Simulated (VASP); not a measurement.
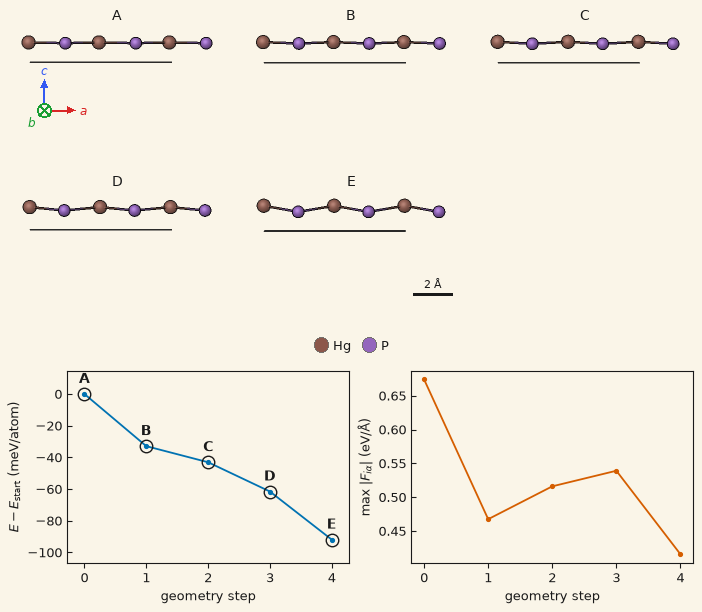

Frames of a relaxation of a free-standing layer of HgP (a generated structure, set up in P1), marked on the history of the run. A ball-and-stick model of the 2 × 2 repeat of the cell, outlined in the plane, without the vacuum, seen along the b axis.

The run lets the atoms move in a fixed cell, from a rattled start.

Level of theory: VASP 6.6.1, Kohn-Sham DFT of a periodic cell, B3LYP with MBD, VASP PAW PBE potentials, recommended, release 54.

The input:
```
  PREC = Accurate
  ENCUT = 520
  EDIFF = 1E-6
  ISMEAR = -1
  SIGMA = 0.02
  LREAL = False
  LASPH = True
  NELM = 60
  ALGO = Normal
  ISIF = 2
  LWAVE = False
  LCHARG = False
  GGA = B3
  LHFCALC = True
  AEXX = 0.2
  AGGAX = 0.72
  AGGAC = 0.81
  ALDAC = 0.19
  PRECFOCK = Fast
  IVDW = 202
  IBRION = 2
  NSW = 40
  EDIFFG = -0.01
  ISTART = 1
```

Run as
```bash
cat potpaw_PBE.54/Hg/POTCAR potpaw_PBE.54/P/POTCAR > POTCAR
cp INCAR.step1 INCAR
mpirun -np 1 vasp_std > vasp.out
cp INCAR.step2 INCAR
mpirun -np 1 vasp_std > vasp.out
```

Q: Describe the path.

A: The run was cut off at its time limit before the relaxation converged, so the last structure is only a point on the way. The largest moves relative to the layer's centre, 0.18 Å, are those of Hg and P atoms. By element the largest moves are P 0.18 Å, Hg 0.18 Å. The cell stays as it was. Some distances before and after: Hg–P 2.461 → 2.688 Å, Hg–P 2.735 → 2.547 Å, Hg–P 2.586 → 2.633 Å, Hg–P 2.617 → 2.603 Å. Bond angles that change, for instance: P–Hg–P 178.2° → 166.0°, Hg–P–Hg 178.2° → 166.0°, Hg–P–Hg 173.7° → 165.7°. After 4 geometry steps the energy has fallen by 91.9 meV per atom. Largest force component: 0.67 eV/Å at the start, 0.42 eV/Å at the end. It ran on 1 thread of Intel(R) Xeon(R) Platinum 8559C (Emerald Rapids), on a shared host. From step 0 to 1: Hg and P atoms move most (0.05 Å), energy −32.9 meV per atom. From step 1 to 2: Hg and P atoms move most (0.05 Å), energy −10.2 meV per atom. From step 2 to 3: Hg and P atoms move most (0.04 Å), energy −18.5 meV per atom. From step 3 to 4: Hg and P atoms move most (0.07 Å), energy −30.4 meV per atom.

```json
{"step": "0", "E − E(0), meV/atom": "0.00", "largest force component, eV/Å": "0.6741"}
{"step": "1", "E − E(0), meV/atom": "-32.89", "largest force component, eV/Å": "0.4675"}
{"step": "2", "E − E(0), meV/atom": "-43.04", "largest force component, eV/Å": "0.5161"}
{"step": "3", "E − E(0), meV/atom": "-61.55", "largest force component, eV/Å": "0.5391"}
{"step": "4", "E − E(0), meV/atom": "-91.91", "largest force component, eV/Å": "0.4157"}
```

The VASP run behind this (2 atoms in its input) was stopped at its time limit after 57 min of wall time on one MPI rank of Intel Xeon Platinum 8559C (Emerald Rapids). The machine was shared, so the time is rough.
